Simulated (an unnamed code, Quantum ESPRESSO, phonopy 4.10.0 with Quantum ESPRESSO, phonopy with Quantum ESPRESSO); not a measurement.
## YBiS3 (Pm-3m): converging finite-displacement phonons

Aim: how the phonons of YBiS3 (Pm-3m) from displaced cells move with one setting, and at what cost.

Program: Quantum ESPRESSO 7.5. Level of theory: DFT LDA, scalar-relativistic, plane waves, PseudoDojo norm-conserving pseudopotentials (first level). Results are calculated unless marked as measured.

The structure was built from a prototype and need not be the compound's stable phase.

### Step 1. Set-up

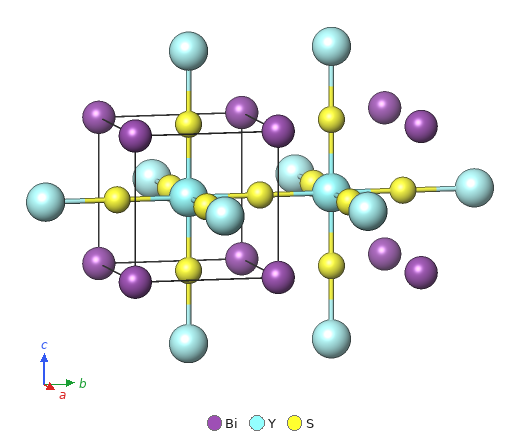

Start, viewed slightly off an axis; bismuth purple, yttrium teal, sulfur yellow. 1×2×1 cells are drawn. Some periodic images of atoms are drawn too.

Coordinates:

```cif
data_structure
_symmetry_space_group_name_H-M 'P 1'
_symmetry_Int_Tables_number 1
_cell_length_a 5.3704
_cell_length_b 5.3704
_cell_length_c 5.3704
_cell_angle_alpha 90.000
_cell_angle_beta 90.000
_cell_angle_gamma 90.000
_cell_volume 154.89
loop_
_atom_site_label
_atom_site_type_symbol
_atom_site_fract_x
_atom_site_fract_y
_atom_site_fract_z
_atom_site_occupancy
Bi1 Bi 0.00000 0.00000 0.00000 1
Y2 Y 0.50000 0.50000 0.50000 1
S3 S 0.50000 0.50000 0.00000 1
S4 S 0.50000 0.00000 0.50000 1
S5 S 0.00000 0.50000 0.50000 1
```

### Step 2. A first look

A cheap run with smearing and empty bands tells whether the crystal has a gap, which sets the smearing width and the k meshes later on.

This step: DFT LDA, scalar-relativistic, plane waves, PAW; PAW set soft_1 (unnamed code).

input.yaml reads:

```yaml
crystal:
  lattice:
    - [5.3704, 0.0, 0.0]
    - [0.0, 5.3704, 0.0]
    - [0.0, 0.0, 5.3704]
  atoms:
    - { symbol: Bi, position: [0.0, 0.0, 0.0] }
    - { symbol: "Y", position: [0.5, 0.5, 0.5] }
    - { symbol: S, position: [0.5, 0.5, 0.0] }
    - { symbol: S, position: [0.5, 0.0, 0.5] }
    - { symbol: S, position: [0.0, 0.5, 0.5] }
kpoints:
  mp_grid: { grid: [4, 4, 4] }
hamiltonian:
  xc: lda
  pseudopotentials: { kind: paw, paw: { folder: soft_1 }, xc_functional: pbe }
scf:
  occupations: { method: gaussian, width: 0.1 }
output:
  forces: true
  stress: true
  eigenvalues: true
```

Run with:

```
> dft run input.yaml --threads 4 --pin off --max-ram 9216MiB --backend cpu --events-out ev --progress --plain --runs-dir out
```

Then come: the level's own cell, Quantum ESPRESSO LDA; forces on displaced atoms, cutoff 25 Ry; force constants by phonopy, cutoff 25 Ry; forces on displaced atoms, cutoff 37 Ry; from forces to phonons, cutoff 37 Ry; the two compared: Quantum ESPRESSO LDA PseudoDojo 25 and Quantum ESPRESSO LDA PseudoDojo 37; displaced cells, cutoff 50 Ry; force constants by phonopy, cutoff 50 Ry; side by side: Quantum ESPRESSO LDA PseudoDojo 25 and Quantum ESPRESSO LDA PseudoDojo 50; forces on displaced atoms, cutoff 62 Ry; from forces to phonons, cutoff 62 Ry; the two compared: Quantum ESPRESSO LDA PseudoDojo 25 and Quantum ESPRESSO LDA PseudoDojo 62; all levels side by side. Settings of the main run: X LDA, P PseudoDojo norm-conserving, cutoff 25 Ry, smearing width 0.00735 Ry, 8×8×8 k-mesh, 1×1×1 supercell, displacement 0.02 Å, n displaced cells 3.

Before running: what should come out for the highest and lowest optical mode, Quantum ESPRESSO LDA PseudoDojo 25; and highest optical zone-centre mode (first level)?

No other member stays within 3 cm⁻¹ of the first run. With Quantum ESPRESSO LDA the optical modes of YBiS3 at the zone centre run from 155i to 286 cm⁻¹, so the structure is a saddle point at this level. Every level has imaginary modes at the zone centre, so this structure is a saddle point.

| Quantity | Value |
| --- | --- |
| highest and lowest optical mode, Quantum ESPRESSO LDA PseudoDojo 25 | 286 and -155 cm⁻¹ |
| highest and lowest optical mode, Quantum ESPRESSO LDA PseudoDojo 37 | 287 and -143 cm⁻¹ |
| highest and lowest optical mode, Quantum ESPRESSO LDA PseudoDojo 50 | 289 and -143 cm⁻¹ |
| highest and lowest optical mode, Quantum ESPRESSO LDA PseudoDojo 62 | 289 and -143 cm⁻¹ |
| highest optical zone-centre mode (no LO-TO term) (first level) | 286.3 cm⁻¹ |

Against the first run, Quantum ESPRESSO LDA PseudoDojo 62 comes nearest (11.8 cm⁻¹ at most) and Quantum ESPRESSO LDA PseudoDojo 37 is farthest (12.3 cm⁻¹). The first run is the reference of this series, not a converged limit; all members share the starting cell, since no relaxation ended. These are harmonic frequencies in the cell as listed, which was not relaxed: anharmonic shifts and linewidths are left out, and soft modes can hang on that cell. Spin-orbit coupling is left out, which can matter for the heavy elements here. In a metal the frequencies hang on the k mesh and the smearing, most of all near Kohn anomalies. The unnamed code's run uses PAW files made for PBE under another functional. The structure is a hypothetical one, built on a prototype.

Wall times in the study that this comes from, which may hold more runs than are used here (LDA, YBiS3, 5 atoms), all on 4 threads of Arm Neoverse V1, shared host:

| program | run | k-mesh | cutoff | supercell | runs | wall time |
| --- | --- | --- | --- | --- | --- | --- |
| unnamed code | SCF | 4×4×4 | 420 eV | – | 1 | 0.98 s |

[Host names and launcher messages were left out of these logs when they were recorded.]

[Logs are printed without paths, hosts, clocks, repeated set-up lines and the standing remarks that a program may print on its own settings, such as how far it seeks lower states.]

[Hosts, paths, dates, database ids (printed as entryN), source tags and the programs' standing remarks are cut or masked in the printed files.]
